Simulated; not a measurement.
# Electron bands of ZrS₂

A single layer of ZrS₂ with a hexagonal cell, 2.9 Å from its lowest to its highest nuclei, a = 3.653 Å in the plane. These bands were taken from a PBE calculation by the program (a plane-wave cutoff of 420 eV and 6 × 6 × 1 k-points). Dots are the computed points. Zero is the top of the valence band.

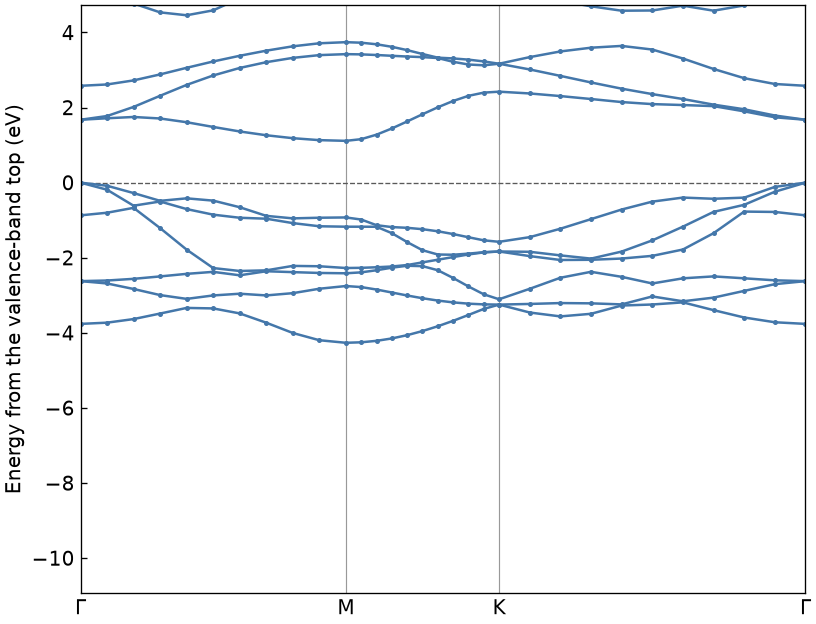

On the lines shown, the highest filled state is at Γ, the lowest empty one at M. That makes an indirect gap of 1.11 eV. Vertical transitions start at 1.68 eV, at Γ. The top valence bands (6 of them) reach down to −4.3 eV. Gaps from PBE tend to fall short of measured ones, often by a third or more.

| point | highest filled (eV) | lowest empty (eV) | difference (eV) |
| --- | --- | --- | --- |
| Γ | 0.00 | 1.68 | 1.68 |
| M | −0.93 | 1.11 | 2.04 |
| K | −1.58 | 2.42 | 4.00 |

Cost of the run (SCF and bands, PBE, ZrS2, 3 atoms, k-mesh 6×6×1, cutoff 420 eV): 1.3 s of wall time on 8 threads of Arm Neoverse V1, shared host.
